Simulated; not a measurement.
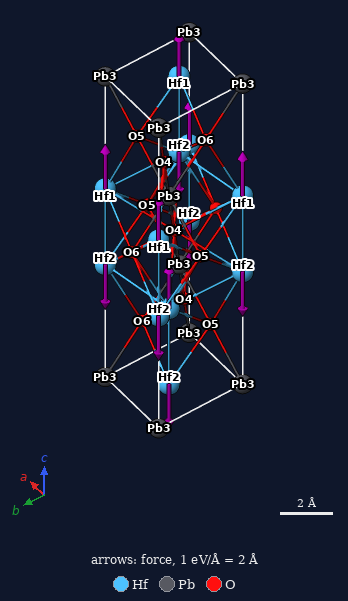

Starting geometry of a crystal of Hf₂PbO₃ (a generated structure, set up in R-3m) (coarse preliminary run) with the computed forces as purple arrows. A ball-and-stick model of the conventional cell (3 times the calculation's cell), seen from a free direction. Lengths and directions refer to the drawn axes.

All numbers below come from DFT PBE, scalar-relativistic, plane waves, PAW.

Input
```yaml
crystal:
  lattice:
    - [2.66313471, 1.53756154, 4.20618623]
    - [-2.66313471, 1.53756154, 4.20618623]
    - [0.0, -3.07512308, 4.20618623]
  atoms:
    - { symbol: Hf, position: [0.62586874, 0.62586874, 0.62586874] }
    - { symbol: Hf, position: [0.37413126, 0.37413126, 0.37413126] }
    - { symbol: Pb, position: [0.0, 0.0, 0.0] }
    - { symbol: O, position: [0.0, 0.5, 0.0] }
    - { symbol: O, position: [0.5, 0.0, 0.0] }
    - { symbol: O, position: [0.0, 0.0, 0.5] }
basis:
  ecutwfc: 420
kpoints:
  mp_grid: { grid: [6, 6, 6] }
hamiltonian:
  xc: pbe
scf:
  occupations: { method: gaussian, width: 0.1 }
  lower_state_search: "off"
output:
  forces: true
  stress: true
  eigenvalues: true
relax:
  adjacent_minimum: "off"
  f_tol: 0.04
  max_steps: 70
  cell: { stress_tol: 0.4 }
```

Command:
```bash
dft run input.yaml --threads 1 --pin off --max-ram 2560MiB --backend cpu --events-out ev --progress --plain --runs-dir out
```

What follows when this structure is relaxed?

Answer. It isn't relaxed: the largest force vector, on Hf atoms, is 0.96 eV/Å. The atoms end up moving mostly along the starting forces (cosine between the two patterns 1.00). Over 15 accepted moves (17 points after the start) the energy falls by 2253 meV per atom. The largest force component goes from 0.96 to 0.025 eV/Å. Pressure: −12.96 GPa at the start and 0.11 GPa at the end. The SCF was repeated twice at an unchanged geometry on a basis and grid sized afresh for the cell, which shifted the energy by 37.0 meV per atom at most. The largest moves relative to the cell, 2.06 Å, are those of Hf1 and Hf2. Hf2 goes along −c. O and Pb stay in place. Cell: a = b 5.326 → 5.479 Å (+2.9 %), c 12.619 → 15.331 Å (+21.5 %). Volume +28.6 %. Some distances before and after: Hf1–Hf2 3.177 → 7.984 Å, Hf1–O4 3.101 → 4.841 Å, Hf1–O4 (another image) 3.036 → 1.937 Å, Hf1–Hf2 (another image) 3.243 → 4.274 Å. Near contacts open: Hf1–Hf2 (3.18 → 7.98 Å), Hf1–Hf2 (3.24 → 4.27 Å). The space group stays R-3m (No. 166).

Run time: the PBE cell relaxation behind this (6 atoms in its input) took 3.5 min of wall time on one thread of Arm Neoverse V2, with a peak memory of 0.53 GiB. The host was shared, and the program was a development build.
